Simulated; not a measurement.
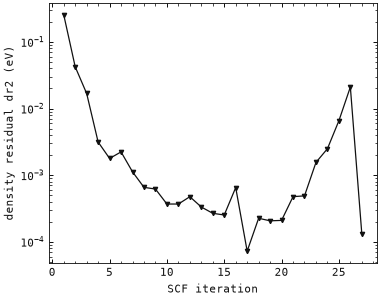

The plot shows the SCF iterations of a calculation: density residual dr2. The run starts from the density of an earlier run.

RbNdO2 (R-3m, 4 atoms in the cell); the program, DFT PBE+U, spin-orbit coupling, plane waves, PAW; cutoff 420 eV, 8×8×8 k-mesh, Gaussian smearing of 0.05 eV, U = 6 eV on Nd f.

Was self-consistency reached?

It did not finish: the time limit cut it off after 27 iterations. The residual goes from 0.26 at the first step to 1.3 × 10⁻⁴ at the last. The program keeps the magnetisation out of the quasi-Newton mixer until iteration 12 and then restarts the mixer with it.

Cost: the PBE+U single point with spin-orbit coupling behind this was stopped at its time limit after 2.7 min of wall time on 4 threads of Arm Neoverse V1. Shared host; development build.
